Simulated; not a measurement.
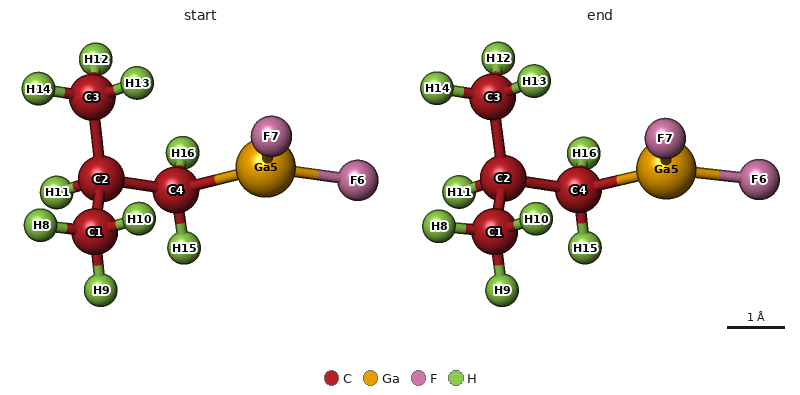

The structure of C$_{4}$H$_{9}$F$_{2}$Ga before (left) and after (right) a relaxation, at one scale.

Style: ball-and-stick. Shown from a free direction.

The start comes from GFN2-xTB.

Level of theory: RKS PBE0-D4/def2-TZVP.

Input
```yaml
crystal:
  periodic: [false, false, false]
  atoms:
    - {symbol: C, position_ang: [-0.359910, -1.352590, -0.808750]}
    - {symbol: C, position_ang: [0.341690, -0.731510, 0.393730]}
    - {symbol: C, position_ang: [1.624060, -0.028060, -0.036450]}
    - {symbol: C, position_ang: [-0.580890, 0.235030, 1.109520]}
    - {symbol: Ga, position_ang: [-1.163120, 1.785500, -0.119020]}
    - {symbol: F, position_ang: [-2.288970, 2.991630, 0.511470]}
    - {symbol: F, position_ang: [-0.764370, 2.203930, -1.790590]}
    - {symbol: H, position_ang: [0.286580, -2.070110, -1.308060]}
    - {symbol: H, position_ang: [-1.272740, -1.862430, -0.504090]}
    - {symbol: H, position_ang: [-0.619110, -0.564990, -1.523100]}
    - {symbol: H, position_ang: [0.595880, -1.528290, 1.106310]}
    - {symbol: H, position_ang: [2.139620, 0.397900, 0.822820]}
    - {symbol: H, position_ang: [1.378340, 0.778280, -0.734000]}
    - {symbol: H, position_ang: [2.297630, -0.720780, -0.534850]}
    - {symbol: H, position_ang: [-1.507250, -0.236710, 1.441020]}
    - {symbol: H, position_ang: [-0.107430, 0.703200, 1.974040]}
basis:
  gaussian: {orbitals: def2-TZVP}
hamiltonian: {xc: pbe0, dispersion: d4}
relax: {f_tol: 0.005, max_steps: 150}
```

Run as
```bash
dft run in.yaml --threads 4 --pin off --events-out ev --progress --plain --max-ram 11315MiB
```

Question: What changed between the two?

Answer: F7 moves most after the best rigid fit: 0.16 Å. Largest moves by element: F 0.16 Å, Ga 0.11 Å, H 0.09 Å, C 0.05 Å. Near-neighbour distances that change, for instance: C4–Ga5 2.062 → 1.952 Å, Ga5–F6 1.766 → 1.750 Å, C2–C4 1.516 → 1.526 Å, C1–H8 1.087 → 1.092 Å. Bond angles that change, for instance: C4–Ga5–F7 132.6° → 126.3°, C4–Ga5–F6 118.7° → 123.9°, C2–C4–Ga5 111.7° → 114.3°. Over 9 accepted moves (11 points after the start) the energy falls by 11.2 kJ/mol. The largest force component goes from 0.85 to 0.0019 eV/Å. The line search rejected the trial steps at points 7, 10 of the run, counted from 0.
